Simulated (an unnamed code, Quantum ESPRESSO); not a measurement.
# Work function of Mo(100), 5 layers, one monolayer of H on top sites, part 3 of 6

How much energy does it take to lift an electron out of Mo(100), 5 layers, one monolayer of H on top sites, and how far do the settings matter?

Quantum ESPRESSO 7.5; plane-wave DFT, PBE, GBRV ultrasoft pseudopotentials; geometry and cross-check by the unnamed code with PAW datasets.

So far. Step 4 (Electrostatic potential): The vacuum is flat to 0.8 meV/Å, so its level is well defined. Inside the slab the curve depends on the local part of the pseudopotentials; only the vacuum level has a meaning of its own. Step 5 (Macroscopic average): Where the running mean is not flat inside, average.x's window, rounded to the grid, doesn't match the spacings there.

### Step 6. Density by pp.x

The density shows how far the electrons spill into the vacuum.

The input, rho.in:

```
&inputpp
  prefix = 'scf'
  outdir = './out'
  filplot = 'rho.dat'
  plot_num = 0
/
```

The run is started by

```
$ OMP_NUM_THREADS=1 mpirun -n 4 pp.x -in rho.in > rho.out
```

Output:

```text
[banner, memory and clock lines left out]
Program POST-PROC v.7.5 starts

          URL

     ./out/scf.save/

     IMPORTANT: XC functional enforced from input :
     Exchange-correlation= PBE
                           (   1   4   3   4   0   0   0)
     Any further DFT definition will be discarded
     Please, verify this is what you really want

     negative rho (up, down):  5.986E-03 0.000E+00

     Adding external electric field

     Computed dipole along edir(3) :
        Dipole               -0.2633 Ry au,         -0.6693 Debye
        Dipole field         -0.0020 Ry au,

        Potential amp.        0.1793 Ry
        Total length         45.8977 bohr

     Calling punch_plot, plot_num =   0
     Writing data to file  rho.dat
     Message from routine chdens:
     namelist plot not found or invalid, exiting
```

Numbers from this step:

| Quantity | Value |
| --- | --- |
| electrons by integration | 71.00 e |

The valence density, planar mean oscillates, so the rows of the table below give means over windows of 1 Å about each position, cut where the curve ends. Its maxima inside the range that stand out by 2 % of the span (Å: e/Å³): 8.4: 1.08, 9.7: 1.09, 11.2: 1.09, 13.4: 1.10, 14.4: 1.09. Its minima: 9.1: 0.562, 10.7: 0.545, 12.3: 0.476, 13.8: 0.655.

Mean over planes. Valence density, planar mean against z; means over each step:

| z (Å) | valence density, planar mean (e/Å³) |
| --- | --- |
| 3 | 1.5e-5 |
| 4 | 1.2e-4 |
| 5 | 9.4e-4 |
| 6 | 0.00768 |
| 7 | 0.0794 |
| 8 | 0.838 |
| 9 | 0.789 |
| 10 | 1.01 |
| 11 | 0.854 |
| 12 | 0.771 |
| 13 | 1.02 |
| 14 | 0.880 |
| 15 | 0.730 |
| 16 | 0.140 |
| 17 | 0.0373 |
| 18 | 0.00191 |
| 19 | 8.3e-5 |

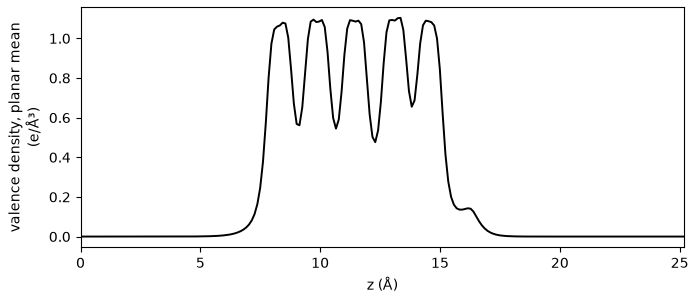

Valence density, planar mean against z.

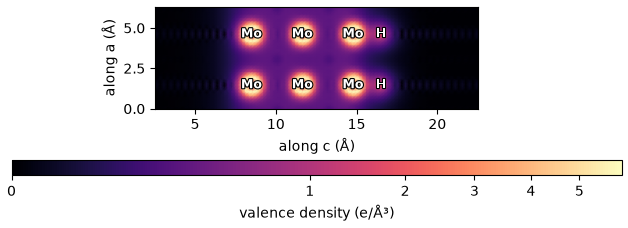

Valence density in the ca plane at fractional y = 0.000, with atoms of Mo and H within 0.2 Å of it. It is the smooth field of the valence electrons, not physical close to the nuclei. The map starts off the cell's origin, so that atoms lie inside it. The colour scale is stretched toward low values. The far vacuum is left out of the map.

The density integrates to 71.000 electrons, as the 71 of the input ask.

### Step 7. Projected density of states

Projections on atomic orbitals tell which layers and orbitals hold the states near the zero of energy.

The input, pdos.in:

```
&projwfc
  prefix = 'scf'
  outdir = './out'
  filpdos = 'pdos'
  Emin = -4.917
  Emax = 7.083
  DeltaE = 0.1
  ngauss = 0
  degauss = 0.01
/
```

The run is started by

```
$ OMP_NUM_THREADS=1 mpirun -n 4 projwfc.x -in pdos.in > pdos.out
```

Output:

```text
[banner, memory and clock lines left out]
Program PROJWFC v.7.5 starts

          URL

     ./out/scf.save/

     IMPORTANT: XC functional enforced from input :
     Exchange-correlation= PBE
                           (   1   4   3   4   0   0   0)
     Any further DFT definition will be discarded
     Please, verify this is what you really want

     negative rho (up, down):  5.986E-03 0.000E+00

     Adding external electric field

     Computed dipole along edir(3) :
        Dipole               -0.2633 Ry au,         -0.6693 Debye
        Dipole field         -0.0020 Ry au,

        Potential amp.        0.1793 Ry
        Total length         45.8977 bohr

     Gaussian broadening (read from input): ngauss,degauss=   0    0.010000

     Calling projwave ....
     one sub-group per band group will be used

     linear algebra parallelized on   4 procs

  Problem Sizes
  natomwfc =           66
  nx       =           33
  nbnd     =           43
  nkstot   =           34
  npwx     =         1903
  nkb      =           92

     Atomic states used for projection
     (read from pseudopotential files):

     state #   1: atom   1 (Mo ), wfc  1 (l=0 m= 1)
     state #   2: atom   1 (Mo ), wfc  2 (l=1 m= 1)
     state #   3: atom   1 (Mo ), wfc  2 (l=1 m= 2)
     state #   4: atom   1 (Mo ), wfc  2 (l=1 m= 3)
     state #   5: atom   1 (Mo ), wfc  3 (l=2 m= 1)
     state #   6: atom   1 (Mo ), wfc  3 (l=2 m= 2)
     state #   7: atom   1 (Mo ), wfc  3 (l=2 m= 3)
     state #   8: atom   1 (Mo ), wfc  3 (l=2 m= 4)
     state #   9: atom   1 (Mo ), wfc  3 (l=2 m= 5)
     state #  10: atom   1 (Mo ), wfc  4 (l=0 m= 1)
     state #  11: atom   1 (Mo ), wfc  5 (l=1 m= 1)
     state #  12: atom   1 (Mo ), wfc  5 (l=1 m= 2)
     state #  13: atom   1 (Mo ), wfc  5 (l=1 m= 3)
     state #  14: atom   2 (Mo ), wfc  1 (l=0 m= 1)
     state #  15: atom   2 (Mo ), wfc  2 (l=1 m= 1)
     state #  16: atom   2 (Mo ), wfc  2 (l=1 m= 2)
     state #  17: atom   2 (Mo ), wfc  2 (l=1 m= 3)
     state #  18: atom   2 (Mo ), wfc  3 (l=2 m= 1)
     state #  19: atom   2 (Mo ), wfc  3 (l=2 m= 2)
     state #  20: atom   2 (Mo ), wfc  3 (l=2 m= 3)
     state #  21: atom   2 (Mo ), wfc  3 (l=2 m= 4)
     state #  22: atom   2 (Mo ), wfc  3 (l=2 m= 5)
     state #  23: atom   2 (Mo ), wfc  4 (l=0 m= 1)
     state #  24: atom   2 (Mo ), wfc  5 (l=1 m= 1)
     state #  25: atom   2 (Mo ), wfc  5 (l=1 m= 2)
     state #  26: atom   2 (Mo ), wfc  5 (l=1 m= 3)
     state #  27: atom   3 (Mo ), wfc  1 (l=0 m= 1)
     state #  28: atom   3 (Mo ), wfc  2 (l=1 m= 1)
     state #  29: atom   3 (Mo ), wfc  2 (l=1 m= 2)
     state #  30: atom   3 (Mo ), wfc  2 (l=1 m= 3)
     state #  31: atom   3 (Mo ), wfc  3 (l=2 m= 1)
     state #  32: atom   3 (Mo ), wfc  3 (l=2 m= 2)
     state #  33: atom   3 (Mo ), wfc  3 (l=2 m= 3)
     state #  34: atom   3 (Mo ), wfc  3 (l=2 m= 4)
     state #  35: atom   3 (Mo ), wfc  3 (l=2 m= 5)
     state #  36: atom   3 (Mo ), wfc  4 (l=0 m= 1)
     state #  37: atom   3 (Mo ), wfc  5 (l=1 m= 1)
     state #  38: atom   3 (Mo ), wfc  5 (l=1 m= 2)
     state #  39: atom   3 (Mo ), wfc  5 (l=1 m= 3)
     state #  40: atom   4 (Mo ), wfc  1 (l=0 m= 1)
     state #  41: atom   4 (Mo ), wfc  2 (l=1 m= 1)
     state #  42: atom   4 (Mo ), wfc  2 (l=1 m= 2)
     state #  43: atom   4 (Mo ), wfc  2 (l=1 m= 3)
     state #  44: atom   4 (Mo ), wfc  3 (l=2 m= 1)
     state #  45: atom   4 (Mo ), wfc  3 (l=2 m= 2)
     state #  46: atom   4 (Mo ), wfc  3 (l=2 m= 3)
     state #  47: atom   4 (Mo ), wfc  3 (l=2 m= 4)
     state #  48: atom   4 (Mo ), wfc  3 (l=2 m= 5)
     state #  49: atom   4 (Mo ), wfc  4 (l=0 m= 1)
     state #  50: atom   4 (Mo ), wfc  5 (l=1 m= 1)
     state #  51: atom   4 (Mo ), wfc  5 (l=1 m= 2)
     state #  52: atom   4 (Mo ), wfc  5 (l=1 m= 3)
     state #  53: atom   5 (Mo ), wfc  1 (l=0 m= 1)
     state #  54: atom   5 (Mo ), wfc  2 (l=1 m= 1)
     state #  55: atom   5 (Mo ), wfc  2 (l=1 m= 2)
     state #  56: atom   5 (Mo ), wfc  2 (l=1 m= 3)
     state #  57: atom   5 (Mo ), wfc  3 (l=2 m= 1)
     state #  58: atom   5 (Mo ), wfc  3 (l=2 m= 2)
     state #  59: atom   5 (Mo ), wfc  3 (l=2 m= 3)
     state #  60: atom   5 (Mo ), wfc  3 (l=2 m= 4)
     state #  61: atom   5 (Mo ), wfc  3 (l=2 m= 5)
     state #  62: atom   5 (Mo ), wfc  4 (l=0 m= 1)
     state #  63: atom   5 (Mo ), wfc  5 (l=1 m= 1)
     state #  64: atom   5 (Mo ), wfc  5 (l=1 m= 2)
     state #  65: atom   5 (Mo ), wfc  5 (l=1 m= 3)
     state #  66: atom   6 (H  ), wfc  1 (l=0 m= 1)

[... projections of each state ...]
Lowdin Charges:

     Atom #   1: total charge =  13.9155, s =  2.3166,
     Atom #   1: total charge =  13.9155, p =  6.6985, pz=  2.1631, px=  2.2677, py=  2.2677,
     Atom #   1: total charge =  13.9155, d =  4.9004, dz2=  0.8081, dxz=  1.0641, dyz=  1.0641, dx2-y2=  0.9636, dxy=  1.0006,
     Atom #   2: total charge =  14.0631, s =  2.2525,
     Atom #   2: total charge =  14.0631, p =  6.9673, pz=  2.3334, px=  2.3169, py=  2.3169,
     Atom #   2: total charge =  14.0631, d =  4.8433, dz2=  0.7849, dxz=  1.1155, dyz=  1.1155, dx2-y2=  0.7553, dxy=  1.0721,
     Atom #   3: total charge =  13.9677, s =  2.2344,
     Atom #   3: total charge =  13.9677, p =  6.9165, pz=  2.3071, px=  2.3047, py=  2.3047,
     Atom #   3: total charge =  13.9677, d =  4.8168, dz2=  0.8469, dxz=  1.0444, dyz=  1.0444, dx2-y2=  0.8484, dxy=  1.0325,
     Atom #   4: total charge =  14.0949, s =  2.2555,
     Atom #   4: total charge =  14.0949, p =  6.9435, pz=  2.3290, px=  2.3073, py=  2.3073,
     Atom #   4: total charge =  14.0949, d =  4.8959, dz2=  0.8007, dxz=  1.0966, dyz=  1.0966, dx2-y2=  0.7477, dxy=  1.1542,
     Atom #   5: total charge =  13.8943, s =  2.3381,
     Atom #   5: total charge =  13.8943, p =  6.7479, pz=  2.2912, px=  2.2284, py=  2.2284,
     Atom #   5: total charge =  13.8943, d =  4.8083, dz2=  1.0971, dxz=  0.8977, dyz=  0.8977, dx2-y2=  0.8743, dxy=  1.0414,
     Atom #   6: total charge =   0.9794, s =  0.9794,
     Atom #   6: total charge =   0.9794, p =  0.0000, pz=  0.0000, px=  0.0000, py=  0.0000,
     Atom #   6: total charge =   0.9794, d =  0.0000, dz2=  0.0000, dxz=  0.0000, dyz=  0.0000, dx2-y2=  0.0000, dxy=  0.0000,
     Spilling Parameter:   0.0012
```

This step gave:

| Quantity | Value |
| --- | --- |
| spilling of the projection | 0.0012 |

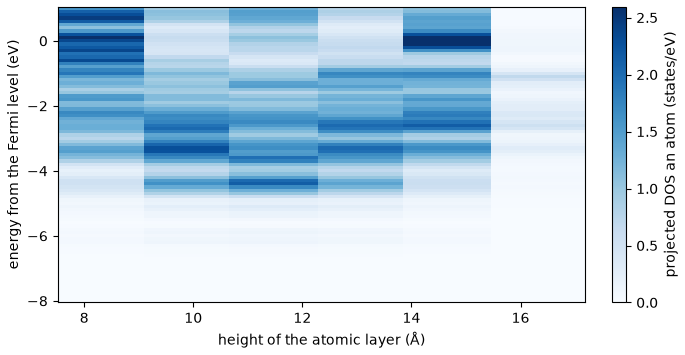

Projected DOS an atom over height of the atomic layer and energy from the Fermi level. Columns are the atomic layers from the bottom up.

The atomic orbitals miss 0.1 % of the occupied states; for empty states the projections can miss much more.

### Step 8. Ground state: open boundaries by the effective screening medium

The effective screening medium with bc1 puts vacuum on both sides and removes the images along the normal. The slab must sit about z = 0, symmetry is kept, and the .esm1 file holds the planar potential.

The input, esm.in:

```
&control
  prefix = 'esm'
  outdir = './out'
  pseudo_dir = './pseudo'
  calculation = 'scf'
  tprnfor = .true.
/
&system
  ibrav = 0
  nat = 6
  ntyp = 2
  ecutwfc = 40
  ecutrho = 200
  occupations = 'smearing'
  smearing = 'mv'
  degauss = 0.02
  assume_isolated = 'esm'
  esm_bc = 'bc1'
/
&electrons
  conv_thr = 1e-07
  mixing_beta = 0.4
  electron_maxstep = 120
  mixing_mode = 'local-TF'
/
ATOMIC_SPECIES
  Mo  95.9500  mo_pbe_v1.uspp.F.UPF
  H   1.0080  h_pbe_v1.4.uspp.F.UPF
CELL_PARAMETERS angstrom
  3.15000000000000 0.00000000000000 0.00000000000000
  0.00000000000000 3.15000000000000 0.00000000000000
  0.00000000000000 0.00000000000000 25.30000000000000
ATOMIC_POSITIONS crystal
  Mo  0.000000000000 0.000000000000 -0.158505211753
  Mo  0.500000000000 0.500000000000 -0.096252247353
  Mo  0.000000000000 0.000000000000 -0.033999282853
  Mo  0.500000000000 0.500000000000 0.031580707475
  Mo  -0.000000000000 0.000000000000 0.089949612318
  H   -0.000000000000 0.000000000000 0.158505211753
K_POINTS automatic
  8 8 1 0 0 0
```

The run is started by

```
$ OMP_NUM_THREADS=1 mpirun -n 4 pw.x -nk 4 -in esm.in > esm.out
```

Output:

```text
[banner, memory and clock lines left out]
Program PWSCF v.7.5 starts
[citation notice left out]

[...]
Message from routine setup:
[...]
bravais-lattice index     =            0
     lattice parameter (alat)  =       5.9526  a.u.
     unit-cell volume          =    1694.0968 (a.u.)^3
     number of atoms/cell      =            6
     number of atomic types    =            2
     number of electrons       =        71.00
     number of Kohn-Sham states=           43
     kinetic-energy cutoff     =      40.0000  Ry
     charge density cutoff     =     200.0000  Ry
     scf convergence threshold =      1.0E-07
     mixing beta               =       0.4000
     number of iterations used =            8  local-TF  mixing
     Exchange-correlation=  SLA  PW   PBX  PBC
                           (   1   4   3   4   0   0   0)

     Effective Screening Medium Method
     Boundary Conditions: Vacuum-Slab-Vacuum
     total charge in unit cell        =   0.0000
     grid points for fit at edges     =        4

[...]
PseudoPot. # 1 for Mo read from file:
     ./pseudo/mo_pbe_v1.uspp.F.UPF
     Pseudo is Ultrasoft + core correction, Zval = 14.0
     Generated by new atomic code, or converted to UPF format
     Using radial grid of  889 points,  6 beta functions with:
                l(1) =   0
                l(2) =   0
                l(3) =   1
                l(4) =   1
                l(5) =   2
                l(6) =   2
     Q(r) pseudized with  6 coefficients,  rinner =    1.000   1.000   1.000
                                                       1.000   1.000

     PseudoPot. # 2 for H  read from file:
     ./pseudo/h_pbe_v1.4.uspp.F.UPF
     Pseudo is Ultrasoft, Zval =  1.0
     Generated by new atomic code, or converted to UPF format
     Using radial grid of  615 points,  2 beta functions with:
                l(1) =   0
                l(2) =   0
     Q(r) pseudized with  8 coefficients,  rinner =    0.700

     atomic species   valence    mass     pseudopotential
     Mo               14.00    95.95000     Mo( 1.00)
     H                 1.00     1.00800     H ( 1.00)

      8 Sym. Ops. (no inversion) found

[...]
number of k points=    15  Marzari-Vanderbilt smearing, width (Ry)=  0.0200
[...]
Dense  grid:    80871 G-vectors     FFT dimensions: (  27,  27, 216)

     Smooth grid:    57637 G-vectors     FFT dimensions: (  24,  24, 200)

     Initial potential from superposition of free atoms

     starting charge      70.9947, renormalised to      71.0000

     negative rho (up, down):  5.619E-03 0.000E+00
     Starting wfcs are   66 randomized atomic wfcs

     Self-consistent Calculation

     iteration #  1     ecut=    40.00 Ry     beta= 0.40
     Davidson diagonalization with overlap
     ethr =  1.00E-02,  avg # of iterations =  1.1

     negative rho (up, down):  3.946E-03 0.000E+00

     total energy              =    -697.38620729 Ry
     estimated scf accuracy    <       3.91344721 Ry

     iteration #  2     ecut=    40.00 Ry     beta= 0.40
[...]
negative rho (up, down):  3.075E-03 0.000E+00

[...]
total energy              =    -697.46476055 Ry
     estimated scf accuracy    <       0.62316460 Ry

     iteration #  3     ecut=    40.00 Ry     beta= 0.40
[...]
negative rho (up, down):  1.837E-03 0.000E+00

[...]
total energy              =    -697.50491623 Ry
     estimated scf accuracy    <       0.37379153 Ry

     iteration #  4     ecut=    40.00 Ry     beta= 0.40
[...]
negative rho (up, down):  5.557E-04 0.000E+00

[...]
total energy              =    -697.46484071 Ry
     estimated scf accuracy    <       0.20911750 Ry

     iteration #  5     ecut=    40.00 Ry     beta= 0.40
[...]
c_bands:  1 eigenvalues not converged
[...]
negative rho (up, down):  5.607E-04 0.000E+00

[...]
total energy              =    -697.52112854 Ry
     estimated scf accuracy    <       0.34159068 Ry

     iteration #  6     ecut=    40.00 Ry     beta= 0.40
[...]
negative rho (up, down):  2.513E-04 0.000E+00

[...]
total energy              =    -697.53168466 Ry
     estimated scf accuracy    <       0.04332788 Ry

[...]
iteration # 32     ecut=    40.00 Ry     beta= 0.40
[...]
negative rho (up, down):  6.027E-03 0.000E+00

[...]
total energy              =    -697.53361496 Ry
     estimated scf accuracy    <       0.00000024 Ry

     iteration # 33     ecut=    40.00 Ry     beta= 0.40
[...]
negative rho (up, down):  6.024E-03 0.000E+00

[...]
total energy              =    -697.53361637 Ry
     estimated scf accuracy    <       0.00000037 Ry

     iteration # 34     ecut=    40.00 Ry     beta= 0.40
[...]
negative rho (up, down):  6.019E-03 0.000E+00

[...]
total energy              =    -697.53361935 Ry
     estimated scf accuracy    <       0.00000027 Ry

     iteration # 35     ecut=    40.00 Ry     beta= 0.40
[...]
negative rho (up, down):  5.999E-03 0.000E+00

[...]
End of self-consistent calculation

          k = 0.0000 0.0000 0.0000 (  7181 PWs)   bands (ev):

   -66.4533 -66.2478 -66.1174 -66.0446 -65.8447 -40.6824 -40.6012 -40.6012
   -40.4980 -40.3101 -40.3101 -40.2916 -40.1309 -40.1309 -39.9947 -39.8257
   -39.8257 -39.7247 -39.6332 -39.6332 -11.7384 -10.2800 -10.1342  -9.9853
    -9.1635  -8.8775  -8.6316  -7.8315  -7.5233  -6.4579  -6.4579  -6.1168
    -5.9929  -5.9929  -5.4887  -5.3617  -5.3446  -5.2270  -5.2270  -4.1091
    -3.9999  -3.7810  -3.7810

          k = 0.0000 0.1250 0.0000 (  7196 PWs)   bands (ev):

   -66.4397 -66.2416 -66.1072 -66.0514 -65.8537 -40.7152 -40.6983 -40.5711
   -40.4615 -40.3910 -40.2874 -40.2490 -40.1952 -40.1261 -39.9323 -39.8671
   -39.8446 -39.6992 -39.6586 -39.6481 -11.4309 -10.0865  -9.9352  -9.7471
    -9.0604  -8.7844  -8.4989  -7.8048  -7.4395  -6.7520  -6.6817  -6.5857
    -5.9386  -5.8983  -5.8061  -5.5161  -5.1859  -4.6923  -4.6227  -4.5477
    -4.2953  -3.7774  -3.3361

[...]
the Fermi energy is    -5.2701 ev

!    total energy              =    -697.53361100 Ry
     estimated scf accuracy    <       0.00000007 Ry
     smearing contrib. (-TS)   =      -0.00243915 Ry
     internal energy E=F+TS    =    -697.53117185 Ry

     The total energy is F=E-TS. E is the sum of the following terms:
     one-electron contribution =    8962.91786493 Ry
     hartree contribution      =   -4505.48250461 Ry
     xc contribution           =     -97.08107873 Ry
     ewald contribution        =   -5057.88545344 Ry

     convergence has been achieved in  35 iterations

     negative rho (up, down):  5.999E-03 0.000E+00

     Forces acting on atoms (cartesian axes, Ry/au):

     atom    1 type  1   force =     0.00000000    0.00000000    0.05256414
     atom    2 type  1   force =     0.00000000    0.00000000   -0.03867517
     atom    3 type  1   force =     0.00000000    0.00000000   -0.01385365
     atom    4 type  1   force =     0.00000000    0.00000000   -0.00043217
     atom    5 type  1   force =     0.00000000    0.00000000   -0.00003979
     atom    6 type  2   force =     0.00000000    0.00000000    0.00024385

     Total force =     0.066715     Total SCF correction =     0.002195

[...]
```

Read from the output:

| Item | Value |
| --- | --- |
| free energy | -9490.4283 eV |
| Fermi energy | -5.270 eV |
| vacuum line at the lower end of the cell, over the Fermi level | 3.999 eV |
| vacuum line at the upper end of the cell, over the Fermi level | 6.541 eV |

The potential energy, planar mean oscillates, so the rows of the table below give means over windows of 1.64 Å about each position, cut where the curve ends. Its maxima inside the range that stand out by 2 % of the span (Å: eV): -3.3: -8.17, -1.6: -8.39, 0.0: -6.85, 1.5: -10.0. Its minima: -4.0: -23.5, -2.5: -24.0, -0.8: -23.9, 0.8: -23.9, 2.2: -23.7.

Electrostatic potential energy of an electron; zero at the Fermi level. Potential energy, planar mean against z; means over each step:

| z (Å) | potential energy, planar mean (eV) |
| --- | --- |
| -11.83 | 4.00 |
| -10.19 | 4.00 |
| -8.55 | 3.99 |
| -6.91 | 3.88 |
| -5.27 | -0.197 |
| -3.63 | -15.6 |
| -1.99 | -16.2 |
| -0.35 | -15.2 |
| 1.29 | -17.3 |
| 2.93 | -8.44 |
| 4.57 | 5.29 |
| 6.21 | 6.53 |
| 7.85 | 6.54 |
| 9.49 | 6.54 |
| 11.13 | 6.54 |

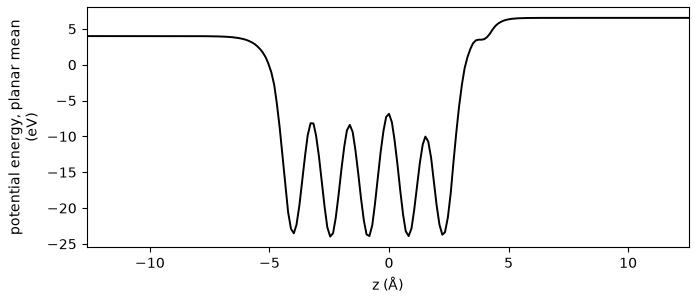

Potential energy, planar mean against z.

The vacuum levels are read from the outermost 0.7 Å of the cell on either side.

The run needed 35 iterations to bring the estimated error under 1e-07 Ry; the largest force on any atom, held or free, is 1.35 eV/Å.

The upper level is 6.541 eV against 6.542 eV from the periodic run.

(Part 3 of 6 ends here.)

[Logs are printed without paths, hosts, clocks, repeated set-up lines and the standing remarks that a program may print on its own settings, such as how far it seeks lower states.]

[Hosts, paths, dates, database ids (printed as entryN), source tags and the programs' standing remarks are cut or masked in the printed files.]

[Maps of the electrostatic potential energy from the unnamed code leave out the sawtooth potential of an applied field or a dipole correction, so their vacuum need not be flat; planar profiles and work functions include it.]
